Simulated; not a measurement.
# Work function of Ti₂C(OH)₂ MXene bilayer

Ti₂C(OH)₂ MXene bilayer between vacuum on both sides (PBE-D3(BJ), 18 × 18 k-points in the plane). The curve is the electrostatic potential energy of an electron, averaged over planes parallel to the surface; zero is the Fermi level.

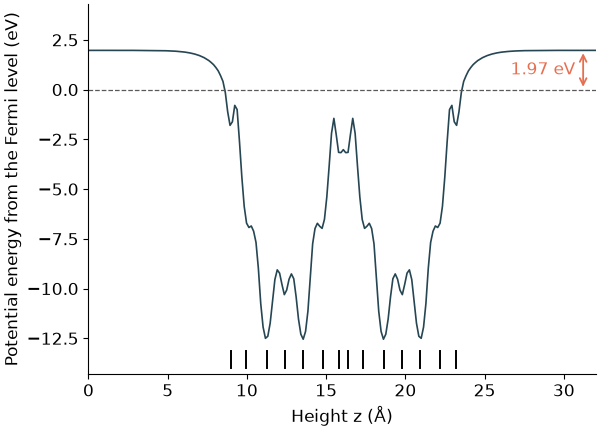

Away from the layers the potential is flat, and its height above the Fermi level is the work function: 1.97 eV on both faces. The ticks at the foot mark the 14 atomic layers, 14.2 Å from the first to the last. Near the atoms the curve depends on how their cores are smoothed; only its flat parts count here. The sheet is a model: the run doesn't tell whether it can be made.

Values given without a source come from calculations.

Cost of the run (SCF, bands and DOS, PBE-D3(BJ), Ti2H2CO2, 14 atoms, k-mesh 18×18×1, cutoff 420 eV): 70 s of wall time on 4 threads of Arm Neoverse V1, shared host.
